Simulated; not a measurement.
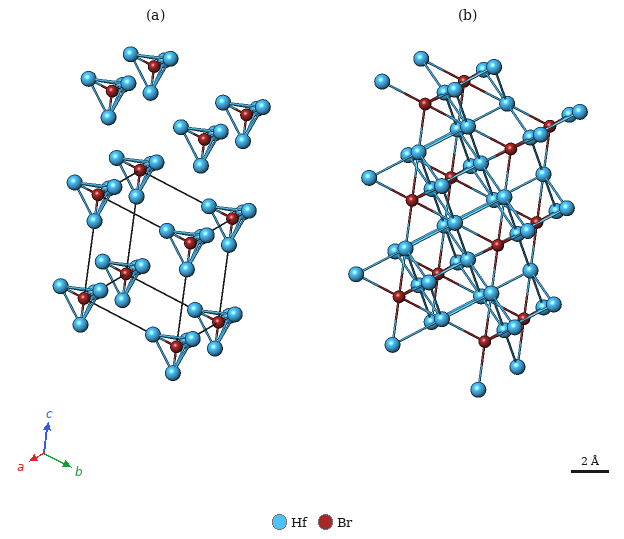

The structure of crystalline Hf₄Br (a generated structure, set up in I-43m) (coarse preliminary run) before (left) and after (right) a relaxation, at one scale.

Style: ball-and-stick. Shown: the cell of the calculation, repeated 1 × 1 × 2 with one cell outlined, slightly off an axis.

Method: DFT PBE, scalar-relativistic, plane waves, PAW. Set-up: plane-wave cutoff 420 eV; k-point mesh 4 × 4 × 4; occupations gaussian; smearing width 0.1 eV; no spin polarisation; cell and atoms relaxed; force threshold 0.04 eV/Å; at most 70 steps.

Question: Summarise the run.

Answer: The largest moves relative to the cell, 1.33 Å, are those of Hf atoms. Br stays in place. Cell: a = b = c 5.804 → 5.393 Å (−7.1 %). Volume −19.8 %. Near-neighbour distances that change, for instance: Hf–Hf 2.404 → 4.403 Å, Br–Hf 4.331 → 2.696 Å, Br–Hf 1.472 → 2.696 Å, Hf–Hf 4.084 → 3.113 Å. New near contacts form, among them: Br–Hf (4.33 → 2.70 Å), Hf–Hf (4.08 → 3.11 Å). Near contacts open, among them: Hf–Hf (2.40 → 4.40 Å). The space group (tolerance 0.01 Å) goes from I-43m (No. 217) to Im-3m (No. 229). Over 10 accepted moves (12 points after the start) the energy falls by 25450 meV per atom. The largest force component goes from 68 to 0.0007 eV/Å. The pressure goes from 237.51 to −0.07 GPa. At 2 points the geometry stayed and the basis and grid were re-selected for the new cell (energy shift of 0.7 meV per atom at most each time). Cost: 3.2 min on 1 thread of Intel(R) Xeon(R) Processor @ 2.50GHz (Skylake/Cascade Lake), on a shared host, peak memory 0.44 GiB.
